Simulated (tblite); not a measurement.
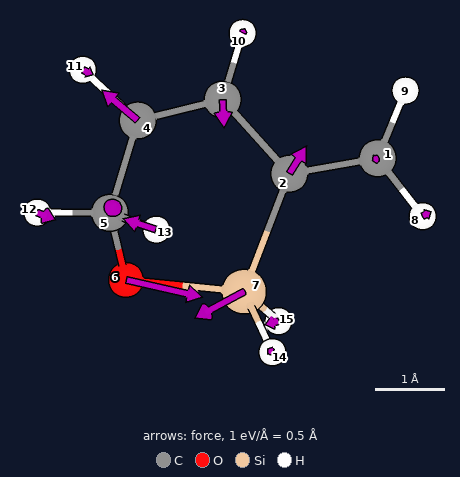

Starting geometry of C₅H₈OSi with the computed forces as purple arrows. The picture is a ball-and-stick view, seen face on.

All numbers below come from GFN2-xTB geometry optimisation, gas phase in tblite. 

Is this structure relaxed? If not, where do the atoms go?

Answer. It isn't relaxed: the largest force vector, on O6, is 2.34 eV/Å. The final displacements have little in common with the starting forces (cosine between the two patterns 0.25). The atom that moves furthest after the best rigid fit is H13 (1.56 Å). Largest moves by element: H 1.56 Å, O 0.98 Å, C 0.40 Å, Si 0.31 Å. Some distances before and after: O6–Si7 1.738 → 1.625 Å, C5–H13 1.128 → 1.099 Å, C2–Si7 1.860 → 1.886 Å, Si7–H14 1.471 → 1.456 Å. Bond angles that change, for instance: C5–O6–Si7 103.6° → 125.6°, C2–C3–C4 115.9° → 125.4°, O6–Si7–H14 109.9° → 102.3°. Among other motions, torsion angles change about C5–O6 by about 105°, C4–C5 by about 75°, O6–Si7 by about 65°. After 103 geometry steps the energy has fallen by 0.671 eV. The run took 0.64 s on 1 thread of Arm Neoverse V1, with other jobs on the host.
